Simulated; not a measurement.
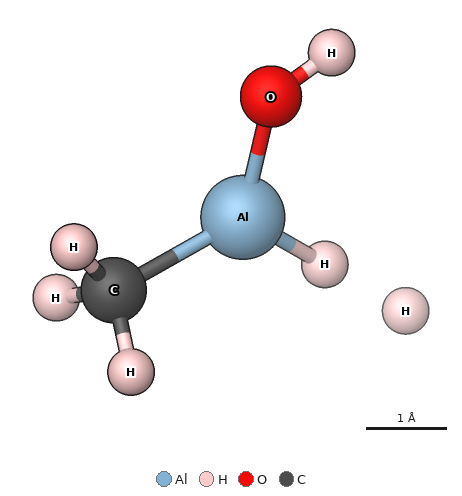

Fig. 1: The starting structure (ball-and-stick view, seen at a tilt). Sticks mark near contacts.

# CH6AlO: molecular dynamics (part 1 of 3)

System: CH6AlO, multiplicity 2.
Method: UKS PBE0/def2-SVP.

It belongs to a series of runs on one base structure; here: dynamics from the highest image of the converged band.

Input:
```yaml
crystal:
  periodic: [false, false, false]
  atoms:
    - { symbol: Al, position_ang: [-0.080818, -0.152716, -0.091591] }
    - { symbol: H, position_ang: [0.066472, -0.081219, 1.523007] }
    - { symbol: O, position_ang: [1.327315, -0.404977, -1.02384] }
    - { symbol: H, position_ang: [2.217359, -0.509618, -0.685548] }
    - { symbol: C, position_ang: [-1.77159, 0.029273, -1.036007] }
    - { symbol: H, position_ang: [-2.454928, -0.800685, -0.788676] }
    - { symbol: H, position_ang: [-2.292097, 0.959292, -0.752503] }
    - { symbol: H, position_ang: [-1.625627, 0.034942, -2.127458] }
    - { symbol: H, position_ang: [0.210116, -0.026192, 3.132019] }
magnetization:
  spin_polarized: true
  initial_magnetization: 1
basis:
  gaussian: { orbitals: def2-SVP }
hamiltonian:
  xc: pbe0
md:
  timestep: 0.5
  n_steps: 200
  ensemble: nve
  temperature: 300.0
  initial_velocities: maxwell_boltzmann
  seed: 10777
```

Run on 2 threads of Arm Neoverse V2, 24 GiB of memory available, shared host.

Run as:
```bash
dft run input.yaml --threads 2 --pin off --max-ram 3072MiB --backend cpu --events-out ev --progress --plain --runs-dir out
```

Output:
```
Engine: dft, aarch64-unknown-linux-gnu
Functional definition: PBE0
  parameter a = 0.25
  parameter kappa = 0.804
  parameter beta = 0.06672455060314922
  exchange = (1 - a)*pbe_x(kappa = kappa, mu = beta*pi^2/3) + a*exact_x
  correlation = pbe_c(beta = beta)
795 factors; integrals over basis functions are off by at most 5.8e-4 eV
mean field evaluation 1: about -9757.3873 eV, gradient 4.6e1 eV
mean field evaluation 2: about -9739.0293 eV, gradient 7.9e1 eV
mean field evaluation 4: about -9766.1420 eV, gradient 4.3e0 eV
mean field evaluation 8: about -9766.2481 eV, gradient 1.2e-1 eV
mean field evaluation 16: about -9766.2485 eV, gradient 6.9e-5 eV
mean field -9766.24847583 eV, -358.9030116859 hartree, gradient 2.0e-5 eV, S^2 0.753126; 0 other end points of the search recorded, 0 dependent functions left out
the calculation of the forces begins
reference -9766.24850864 eV, -358.9030128916 hartree; 17, 16 occupied and 59, 60 virtual orbitals, 795 factors
md step     0: t =     0.00 fs  T =   300.0 K  F+E_penalty+E_count = -9766.24847583 eV  E_kin = 0.271446 eV  conserved = -9765.97702984 eV  (28 SCF iters)
these checks for a lower state are left out or cut short: starts, cluster_reference, orbital_swaps, neighbouring_geometries, increment
795 factors; integrals over basis functions are off by at most 5.7e-4 eV
mean field -9766.24591187 eV, -358.9029174621 hartree, gradient 6.8e-5 eV, S^2 0.753013; 0 other end points of the search recorded, 0 dependent functions left out
the calculation of the forces begins
reference -9766.24594468 eV, -358.9029186678 hartree; 17, 16 occupied and 59, 60 virtual orbitals, 795 factors
md step     1: t =     0.50 fs  T =   297.2 K  F+E_penalty+E_count = -9766.24591187 eV  E_kin = 0.268922 eV  conserved = -9765.97699024 eV  (29 SCF iters)
[... from here on the SCF iterations and repeated set-up lines of each step are left out, up to the last step ...]
md step     2: t =     1.00 fs  T =   289.2 K  F+E_penalty+E_count = -9766.23858442 eV  E_kin = 0.261700 eV  conserved = -9765.97688466 eV  (25 SCF iters)
md step     3: t =     1.50 fs  T =   277.8 K  F+E_penalty+E_count = -9766.22814303 eV  E_kin = 0.251383 eV  conserved = -9765.97675965 eV  (25 SCF iters)
md step     4: t =     2.00 fs  T =   265.1 K  F+E_penalty+E_count = -9766.21655781 eV  E_kin = 0.239897 eV  conserved = -9765.97666059 eV  (25 SCF iters)
md step     5: t =     2.50 fs  T =   252.9 K  F+E_penalty+E_count = -9766.20540115 eV  E_kin = 0.228786 eV  conserved = -9765.97661562 eV  (25 SCF iters)
md step     6: t =     3.00 fs  T =   241.8 K  F+E_penalty+E_count = -9766.19539774 eV  E_kin = 0.218770 eV  conserved = -9765.97662808 eV  (26 SCF iters)
md step     7: t =     3.50 fs  T =   231.8 K  F+E_penalty+E_count = -9766.18637127 eV  E_kin = 0.209695 eV  conserved = -9765.97667618 eV  (26 SCF iters)
md step     8: t =     4.00 fs  T =   222.0 K  F+E_penalty+E_count = -9766.17759268 eV  E_kin = 0.200872 eV  conserved = -9765.97672033 eV  (25 SCF iters)
md step     9: t =     4.50 fs  T =   211.8 K  F+E_penalty+E_count = -9766.16840361 eV  E_kin = 0.191684 eV  conserved = -9765.97671979 eV  (27 SCF iters)
md step    10: t =     5.00 fs  T =   201.4 K  F+E_penalty+E_count = -9766.15884229 eV  E_kin = 0.182186 eV  conserved = -9765.97665631 eV  (25 SCF iters)
md step    11: t =     5.50 fs  T =   191.6 K  F+E_penalty+E_count = -9766.14990738 eV  E_kin = 0.173355 eV  conserved = -9765.97655206 eV  (25 SCF iters)
md step    12: t =     6.00 fs  T =   184.3 K  F+E_penalty+E_count = -9766.14320290 eV  E_kin = 0.166740 eV  conserved = -9765.97646336 eV  (25 SCF iters)
md step    13: t =     6.50 fs  T =   180.8 K  F+E_penalty+E_count = -9766.14007984 eV  E_kin = 0.163635 eV  conserved = -9765.97644474 eV  (26 SCF iters)
md step    14: t =     7.00 fs  T =   181.6 K  F+E_penalty+E_count = -9766.14081651 eV  E_kin = 0.164308 eV  conserved = -9765.97650813 eV  (25 SCF iters)
md step    15: t =     7.50 fs  T =   185.5 K  F+E_penalty+E_count = -9766.14443931 eV  E_kin = 0.167826 eV  conserved = -9765.97661355 eV  (25 SCF iters)
md step    16: t =     8.00 fs  T =   190.8 K  F+E_penalty+E_count = -9766.14932001 eV  E_kin = 0.172620 eV  conserved = -9765.97670042 eV  (26 SCF iters)
md step    17: t =     8.50 fs  T =   196.0 K  F+E_penalty+E_count = -9766.15409291 eV  E_kin = 0.177363 eV  conserved = -9765.97672970 eV  (25 SCF iters)
md step    18: t =     9.00 fs  T =   200.7 K  F+E_penalty+E_count = -9766.15826347 eV  E_kin = 0.181560 eV  conserved = -9765.97670320 eV  (25 SCF iters)
md step    19: t =     9.50 fs  T =   205.1 K  F+E_penalty+E_count = -9766.16220246 eV  E_kin = 0.185549 eV  conserved = -9765.97665344 eV  (26 SCF iters)
md step    20: t =    10.00 fs  T =   210.0 K  F+E_penalty+E_count = -9766.16665787 eV  E_kin = 0.190037 eV  conserved = -9765.97662044 eV  (25 SCF iters)
md step    21: t =    10.50 fs  T =   216.1 K  F+E_penalty+E_count = -9766.17213268 eV  E_kin = 0.195500 eV  conserved = -9765.97663218 eV  (29 SCF iters)
md step    22: t =    11.00 fs  T =   223.0 K  F+E_penalty+E_count = -9766.17843956 eV  E_kin = 0.201745 eV  conserved = -9765.97669482 eV  (25 SCF iters)
md step    23: t =    11.50 fs  T =   229.7 K  F+E_penalty+E_count = -9766.18459990 eV  E_kin = 0.207809 eV  conserved = -9765.97679115 eV  (25 SCF iters)
md step    24: t =    12.00 fs  T =   234.6 K  F+E_penalty+E_count = -9766.18911772 eV  E_kin = 0.212232 eV  conserved = -9765.97688525 eV  (26 SCF iters)
md step    25: t =    12.50 fs  T =   236.1 K  F+E_penalty+E_count = -9766.19055059 eV  E_kin = 0.213617 eV  conserved = -9765.97693379 eV  (27 SCF iters)
md step    26: t =    13.00 fs  T =   233.5 K  F+E_penalty+E_count = -9766.18818614 eV  E_kin = 0.211281 eV  conserved = -9765.97690509 eV  (26 SCF iters)
md step    27: t =    13.50 fs  T =   227.4 K  F+E_penalty+E_count = -9766.18251864 eV  E_kin = 0.205718 eV  conserved = -9765.97680095 eV  (24 SCF iters)
md step    28: t =    14.00 fs  T =   219.4 K  F+E_penalty+E_count = -9766.17519641 eV  E_kin = 0.198530 eV  conserved = -9765.97666619 eV  (25 SCF iters)
md step    29: t =    14.50 fs  T =   211.9 K  F+E_penalty+E_count = -9766.16831642 eV  E_kin = 0.191747 eV  conserved = -9765.97656979 eV  (26 SCF iters)
md step    30: t =    15.00 fs  T =   206.5 K  F+E_penalty+E_count = -9766.16337185 eV  E_kin = 0.186811 eV  conserved = -9765.97656121 eV  (25 SCF iters)
md step    31: t =    15.50 fs  T =   203.2 K  F+E_penalty+E_count = -9766.16050668 eV  E_kin = 0.183872 eV  conserved = -9765.97663467 eV  (25 SCF iters)
md step    32: t =    16.00 fs  T =   201.0 K  F+E_penalty+E_count = -9766.15860217 eV  E_kin = 0.181868 eV  conserved = -9765.97673383 eV  (25 SCF iters)
md step    33: t =    16.50 fs  T =   198.2 K  F+E_penalty+E_count = -9766.15612662 eV  E_kin = 0.179334 eV  conserved = -9765.97679267 eV  (26 SCF iters)
md step    34: t =    17.00 fs  T =   193.8 K  F+E_penalty+E_count = -9766.15214541 eV  E_kin = 0.175369 eV  conserved = -9765.97677666 eV  (25 SCF iters)
md step    35: t =    17.50 fs  T =   188.1 K  F+E_penalty+E_count = -9766.14687070 eV  E_kin = 0.170175 eV  conserved = -9765.97669536 eV  (25 SCF iters)
md step    36: t =    18.00 fs  T =   182.3 K  F+E_penalty+E_count = -9766.14153554 eV  E_kin = 0.164947 eV  conserved = -9765.97658861 eV  (25 SCF iters)
md step    37: t =    18.50 fs  T =   178.2 K  F+E_penalty+E_count = -9766.13778629 eV  E_kin = 0.161283 eV  conserved = -9765.97650313 eV  (25 SCF iters)
md step    38: t =    19.00 fs  T =   177.4 K  F+E_penalty+E_count = -9766.13695028 eV  E_kin = 0.160477 eV  conserved = -9765.97647358 eV  (25 SCF iters)
md step    39: t =    19.50 fs  T =   180.1 K  F+E_penalty+E_count = -9766.13948532 eV  E_kin = 0.162974 eV  conserved = -9765.97651172 eV  (25 SCF iters)
md step    40: t =    20.00 fs  T =   185.9 K  F+E_penalty+E_count = -9766.14479418 eV  E_kin = 0.168191 eV  conserved = -9765.97660280 eV  (25 SCF iters)
md step    41: t =    20.50 fs  T =   193.1 K  F+E_penalty+E_count = -9766.15146431 eV  E_kin = 0.174755 eV  conserved = -9765.97670891 eV  (25 SCF iters)
md step    42: t =    21.00 fs  T =   200.1 K  F+E_penalty+E_count = -9766.15786668 eV  E_kin = 0.181084 eV  conserved = -9765.97678268 eV  (25 SCF iters)
md step    43: t =    21.50 fs  T =   205.7 K  F+E_penalty+E_count = -9766.16289081 eV  E_kin = 0.186101 eV  conserved = -9765.97678997 eV  (25 SCF iters)
md step    44: t =    22.00 fs  T =   209.7 K  F+E_penalty+E_count = -9766.16645572 eV  E_kin = 0.189722 eV  conserved = -9765.97673358 eV  (28 SCF iters)
md step    45: t =    22.50 fs  T =   213.1 K  F+E_penalty+E_count = -9766.16944632 eV  E_kin = 0.192788 eV  conserved = -9765.97665875 eV  (25 SCF iters)
md step    46: t =    23.00 fs  T =   217.0 K  F+E_penalty+E_count = -9766.17301448 eV  E_kin = 0.196388 eV  conserved = -9765.97662641 eV  (25 SCF iters)
md step    47: t =    23.50 fs  T =   222.1 K  F+E_penalty+E_count = -9766.17765677 eV  E_kin = 0.200988 eV  conserved = -9765.97666894 eV  (25 SCF iters)
md step    48: t =    24.00 fs  T =   227.6 K  F+E_penalty+E_count = -9766.18273199 eV  E_kin = 0.205968 eV  conserved = -9765.97676396 eV  (25 SCF iters)
md step    49: t =    24.50 fs  T =   232.0 K  F+E_penalty+E_count = -9766.18679328 eV  E_kin = 0.209940 eV  conserved = -9765.97685284 eV  (26 SCF iters)
md step    50: t =    25.00 fs  T =   233.8 K  F+E_penalty+E_count = -9766.18847043 eV  E_kin = 0.211586 eV  conserved = -9765.97688429 eV  (25 SCF iters)
md step    51: t =    25.50 fs  T =   232.5 K  F+E_penalty+E_count = -9766.18725700 eV  E_kin = 0.210412 eV  conserved = -9765.97684529 eV  (25 SCF iters)
md step    52: t =    26.00 fs  T =   228.7 K  F+E_penalty+E_count = -9766.18372555 eV  E_kin = 0.206964 eV  conserved = -9765.97676174 eV  (25 SCF iters)
md step    53: t =    26.50 fs  T =   223.8 K  F+E_penalty+E_count = -9766.17914728 eV  E_kin = 0.202470 eV  conserved = -9765.97667706 eV  (25 SCF iters)
md step    54: t =    27.00 fs  T =   219.0 K  F+E_penalty+E_count = -9766.17482299 eV  E_kin = 0.198194 eV  conserved = -9765.97662935 eV  (25 SCF iters)
md step    55: t =    27.50 fs  T =   215.3 K  F+E_penalty+E_count = -9766.17148250 eV  E_kin = 0.194846 eV  conserved = -9765.97663688 eV  (25 SCF iters)
md step    56: t =    28.00 fs  T =   212.5 K  F+E_penalty+E_count = -9766.16899306 eV  E_kin = 0.192300 eV  conserved = -9765.97669281 eV  (25 SCF iters)
md step    57: t =    28.50 fs  T =   209.7 K  F+E_penalty+E_count = -9766.16646988 eV  E_kin = 0.189703 eV  conserved = -9765.97676721 eV  (25 SCF iters)
md step    58: t =    29.00 fs  T =   205.5 K  F+E_penalty+E_count = -9766.16275384 eV  E_kin = 0.185937 eV  conserved = -9765.97681657 eV  (26 SCF iters)
md step    59: t =    29.50 fs  T =   199.3 K  F+E_penalty+E_count = -9766.15709601 eV  E_kin = 0.180294 eV  conserved = -9765.97680193 eV  (25 SCF iters)
md step    60: t =    30.00 fs  T =   191.2 K  F+E_penalty+E_count = -9766.14975363 eV  E_kin = 0.173041 eV  conserved = -9765.97671246 eV  (25 SCF iters)
md step    61: t =    30.50 fs  T =   183.0 K  F+E_penalty+E_count = -9766.14213374 eV  E_kin = 0.165552 eV  conserved = -9765.97658204 eV  (25 SCF iters)
md step    62: t =    31.00 fs  T =   176.6 K  F+E_penalty+E_count = -9766.13625526 eV  E_kin = 0.159777 eV  conserved = -9765.97647821 eV  (25 SCF iters)
md step    63: t =    31.50 fs  T =   173.8 K  F+E_penalty+E_count = -9766.13371117 eV  E_kin = 0.157249 eV  conserved = -9765.97646226 eV  (24 SCF iters)
md step    64: t =    32.00 fs  T =   174.8 K  F+E_penalty+E_count = -9766.13474581 eV  E_kin = 0.158201 eV  conserved = -9765.97654462 eV  (25 SCF iters)
md step    65: t =    32.50 fs  T =   178.4 K  F+E_penalty+E_count = -9766.13809957 eV  E_kin = 0.161423 eV  conserved = -9765.97667616 eV  (25 SCF iters)
md step    66: t =    33.00 fs  T =   182.3 K  F+E_penalty+E_count = -9766.14174512 eV  E_kin = 0.164961 eV  conserved = -9765.97678413 eV  (25 SCF iters)
md step    67: t =    33.50 fs  T =   184.8 K  F+E_penalty+E_count = -9766.14399358 eV  E_kin = 0.167174 eV  conserved = -9765.97681921 eV  (28 SCF iters)
md step    68: t =    34.00 fs  T =   185.1 K  F+E_penalty+E_count = -9766.14426640 eV  E_kin = 0.167489 eV  conserved = -9765.97677785 eV  (25 SCF iters)
md step    69: t =    34.50 fs  T =   184.0 K  F+E_penalty+E_count = -9766.14317413 eV  E_kin = 0.166481 eV  conserved = -9765.97669357 eV  (24 SCF iters)
md step    70: t =    35.00 fs  T =   182.8 K  F+E_penalty+E_count = -9766.14201648 eV  E_kin = 0.165400 eV  conserved = -9765.97661633 eV  (24 SCF iters)
md step    71: t =    35.50 fs  T =   182.9 K  F+E_penalty+E_count = -9766.14204178 eV  E_kin = 0.165464 eV  conserved = -9765.97657780 eV  (24 SCF iters)
md step    72: t =    36.00 fs  T =   184.9 K  F+E_penalty+E_count = -9766.14386061 eV  E_kin = 0.167263 eV  conserved = -9765.97659795 eV  (24 SCF iters)
md step    73: t =    36.50 fs  T =   188.4 K  F+E_penalty+E_count = -9766.14716552 eV  E_kin = 0.170498 eV  conserved = -9765.97666736 eV  (24 SCF iters)
md step    74: t =    37.00 fs  T =   192.4 K  F+E_penalty+E_count = -9766.15088539 eV  E_kin = 0.174132 eV  conserved = -9765.97675305 eV  (26 SCF iters)
md step    75: t =    37.50 fs  T =   195.5 K  F+E_penalty+E_count = -9766.15370770 eV  E_kin = 0.176898 eV  conserved = -9765.97680995 eV  (25 SCF iters)
md step    76: t =    38.00 fs  T =   196.7 K  F+E_penalty+E_count = -9766.15477959 eV  E_kin = 0.177978 eV  conserved = -9765.97680184 eV  (26 SCF iters)
md step    77: t =    38.50 fs  T =   196.2 K  F+E_penalty+E_count = -9766.15425440 eV  E_kin = 0.177529 eV  conserved = -9765.97672544 eV  (25 SCF iters)
md step    78: t =    39.00 fs  T =   195.3 K  F+E_penalty+E_count = -9766.15332058 eV  E_kin = 0.176700 eV  conserved = -9765.97662100 eV  (25 SCF iters)
md step    79: t =    39.50 fs  T =   195.6 K  F+E_penalty+E_count = -9766.15357511 eV  E_kin = 0.177023 eV  conserved = -9765.97655237 eV  (24 SCF iters)
md step    80: t =    40.00 fs  T =   198.4 K  F+E_penalty+E_count = -9766.15605661 eV  E_kin = 0.179493 eV  conserved = -9765.97656325 eV  (24 SCF iters)
md step    81: t =    40.50 fs  T =   203.3 K  F+E_penalty+E_count = -9766.16059008 eV  E_kin = 0.183946 eV  conserved = -9765.97664431 eV  (24 SCF iters)
md step    82: t =    41.00 fs  T =   209.1 K  F+E_penalty+E_count = -9766.16592687 eV  E_kin = 0.189185 eV  conserved = -9765.97674154 eV  (24 SCF iters)
md step    83: t =    41.50 fs  T =   214.1 K  F+E_penalty+E_count = -9766.17055659 eV  E_kin = 0.193759 eV  conserved = -9765.97679779 eV  (24 SCF iters)
md step    84: t =    42.00 fs  T =   217.5 K  F+E_penalty+E_count = -9766.17358176 eV  E_kin = 0.196792 eV  conserved = -9765.97678953 eV  (24 SCF iters)
md step    85: t =    42.50 fs  T =   219.2 K  F+E_penalty+E_count = -9766.17509808 eV  E_kin = 0.198365 eV  conserved = -9765.97673347 eV  (24 SCF iters)
md step    86: t =    43.00 fs  T =   220.3 K  F+E_penalty+E_count = -9766.17595679 eV  E_kin = 0.199288 eV  conserved = -9765.97666892 eV  (24 SCF iters)
md step    87: t =    43.50 fs  T =   221.6 K  F+E_penalty+E_count = -9766.17716286 eV  E_kin = 0.200529 eV  conserved = -9765.97663420 eV  (24 SCF iters)
md step    88: t =    44.00 fs  T =   223.9 K  F+E_penalty+E_count = -9766.17927063 eV  E_kin = 0.202620 eV  conserved = -9765.97665074 eV  (23 SCF iters)
md step    89: t =    44.50 fs  T =   226.9 K  F+E_penalty+E_count = -9766.18203934 eV  E_kin = 0.205323 eV  conserved = -9765.97671629 eV  (23 SCF iters)
md step    90: t =    45.00 fs  T =   229.5 K  F+E_penalty+E_count = -9766.18446398 eV  E_kin = 0.207658 eV  conserved = -9765.97680591 eV  (23 SCF iters)
```

The PBE0/def2-SVP dynamics run behind this (9 atoms in its input) took 5.8 min (wall time) on 2 threads of Arm Neoverse V2. The machine was shared, and the program was a development build.
